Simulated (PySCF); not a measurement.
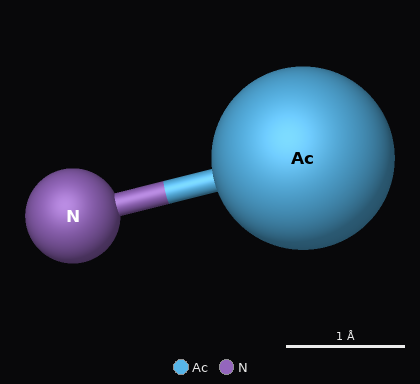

A diatomic species, drawn at its r2SCAN/ANO-RCC-VDZP (UKS) bond length. State: neutral, triplet. Singly occupied orbitals: σ↑↑. Program: PySCF 2.14.0; spin-free X2C-1e, Gaussian nucleus.

Give the equilibrium distance, the harmonic wavenumber and the dissociation energy to ground-configuration atoms with BLYP/ANO-RCC-VDZP (UKS); CCSD(T)/ANO-RCC-VDZP (UHF); HF/ANO-RCC-VDZP (UHF); LC-wPBE/ANO-RCC-VDZP (UKS); MP2/ANO-RCC-VDZP (UHF); PBE0/ANO-RCC-VDZP (UKS); SCS-MP2/ANO-RCC-VDZP (UHF); r2SCAN/ANO-RCC-VDZP (UKS); r2SCANh/ANO-RCC-VDZP (UKS).

The species is AcN.

```tsv
level	r_e (Å)	ω_e (cm⁻¹)	D_e (eV)
BLYP/ANO-RCC-VDZP (UKS)	2.057	695	3.93
CCSD(T)/ANO-RCC-VDZP (UHF)	2.050	714	2.99
HF/ANO-RCC-VDZP (UHF)	2.038	736	0.80
LC-wPBE/ANO-RCC-VDZP (UKS)	2.004	777	3.86
MP2/ANO-RCC-VDZP (UHF)	2.019	826	3.29
PBE0/ANO-RCC-VDZP (UKS)	2.015	751	3.66
SCS-MP2/ANO-RCC-VDZP (UHF)	2.025	832	3.15
r2SCAN/ANO-RCC-VDZP (UKS)	2.027	736	3.67
r2SCANh/ANO-RCC-VDZP (UKS)	2.022	746	3.52
```

The run warned: the curve is not smooth near the minimum.
